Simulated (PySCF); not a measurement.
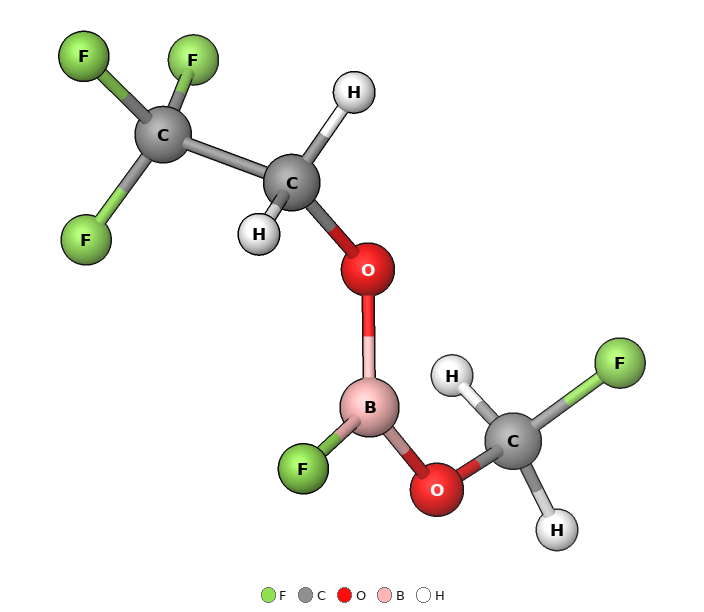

The geometry was computed by an optimisation with GFN2-xTB. No frequency run is at hand to confirm it as a minimum. Method: PBE0/pcSseg-1, gas phase (PySCF 2.14.0).

> Give the dipole moment at this level.

0.67 D.

> What is the HOMO energy (Kohn–Sham orbital)?

−9.49 eV.

> Estimate the LUMO energy (Kohn–Sham orbital).

1.18 eV.

The geometry is semi-empirical. Around B such bond lengths and angles can be off by a tenth of an ångström or more and by several degrees, and values that hang on the shape move with them.

Cost: the PBE0/pcSseg-1 NMR shielding run behind this (15 atoms in its input) took 29 s (wall time) on one thread (processor not recorded).
